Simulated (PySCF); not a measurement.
# C₄H₉FOSi₃: what the fields show

Input file:

```
{"job": {"kind": "nmr", "xc": "PBE0", "basis": "pcSseg-1"}, "charge": 0, "multiplicity": 1}
C     -1.372942    -2.326789    -0.255330
C     -1.465622    -1.007824    -0.347080
Si    -0.013688     0.152997    -0.005124
C     -0.581678     1.927212    -0.394239
C     -1.717024     2.373975    -0.903479
F      0.379338     2.845326    -0.081288
Si     2.165644    -0.448534    -0.697542
O      2.501176    -0.528791     0.926870
Si     1.266263    -0.125730     1.963497
H     -2.207822    -2.985642    -0.439228
H     -0.444786    -2.807205     0.010157
H     -2.422110    -0.578623    -0.616435
H     -1.900779     3.422363    -1.071783
H     -2.497300     1.687202    -1.169023
H      2.400328    -1.791507    -1.226319
H      3.112683     0.503479    -1.269857
H      1.042631    -1.302530     2.802383
H      1.746928     0.996937     2.762162
```

Run with:

```sh
OMP_NUM_THREADS=1 python probes_run.py task.json out
```

Geometry: GFN2-xTB.

Level of theory: PBE0/pcSseg-1, SCF density, gas phase, non-relativistic (PySCF).

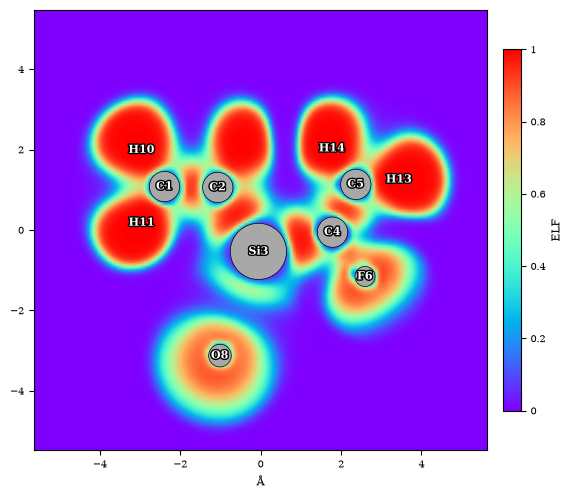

Figure 1. ELF on the plane of atoms C4, C5 and H13. Grey discs cover the atomic cores.

**Interpret the plot.**

- The plane passes through C, Si, F, O and H nuclei.
- C–C (1.32 Å): the ELF peaks at about 0.95 between the atoms (a short, multiple covalent bond).
- C–F (1.37 Å): the ELF peaks at about 0.85 between the atoms; a shared but strongly polarised pair.
- C–Si (1.89 Å): the ELF peaks at about 0.95 between the atoms: a covalent bond.
- C–H (1.07 Å): the ELF climbs to about 1 towards the hydrogen, as it does in any bond to H (an ordinary covalent bond to hydrogen).
- The ELF also peaks beside O8 and F6, away from the bonds: lone-pair regions.

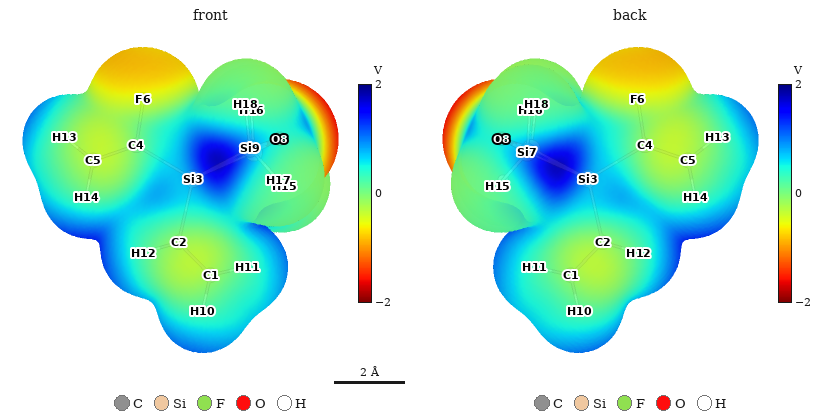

Figure 2. The electrostatic potential painted on the density surface at 0.002 e/bohr³, seen from the front and from behind; the colour scale runs from red (negative) to blue (positive).

**Describe the electrostatic potential map.**

The most negative region (about −1.5 V, or −35 kcal/mol for a unit charge) lies over O8, the most positive (about +1.7 V, or +39 kcal/mol for a unit charge) over Si7 and Si9. O8 is a likely acceptor of a hydrogen bond.

**What dipole moment does the calculation give?**

Its dipole moment is 3.10 D.

Time and hardware: the PBE0/pcSseg-1 NMR shielding run behind this (18 atoms in its input) took 1.7 min (wall time) on one thread of Arm Neoverse N1, with a peak memory of 1.1 GiB. The host was shared with other jobs, which can slow a run.
